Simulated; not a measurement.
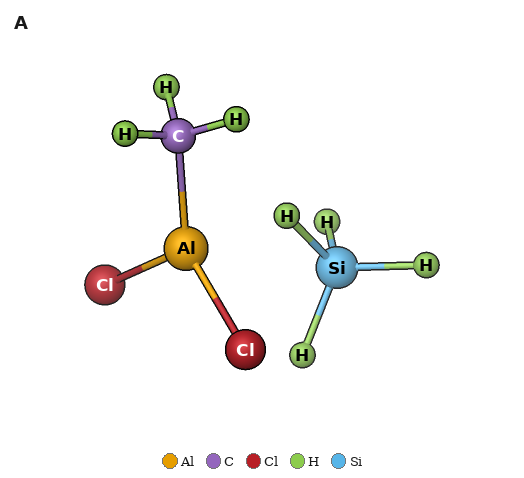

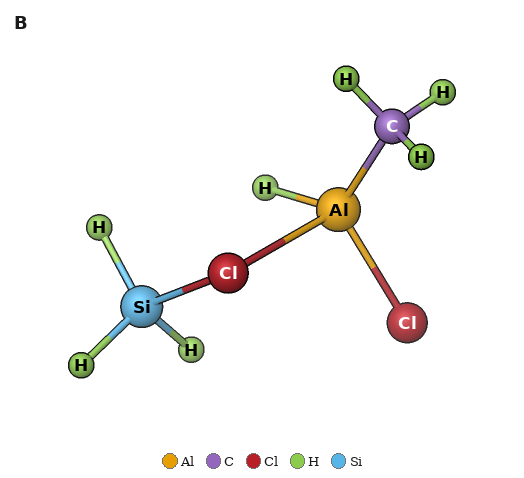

2 stationary structures of one formula. Geometries: PBE0-D4/def2-TZVP. Electronic energies: BHLYP-D4/def2-TZVPP, without zero-point energy. Each is one conformer, not always the lowest.

Question: Which structure is the most stable?

Answer: A is lowest (a saddle point of order 1); B lies 15.6 kcal/mol above it (a minimum).

Cost: of two timed runs behind this (BHLYP-D4/def2-TZVPP), the shorter needed 2 s of wall time and the longer 3.2 s, on 8 threads of AMD EPYC 7R43 or Arm Neoverse V2. Shared hosts; development build.
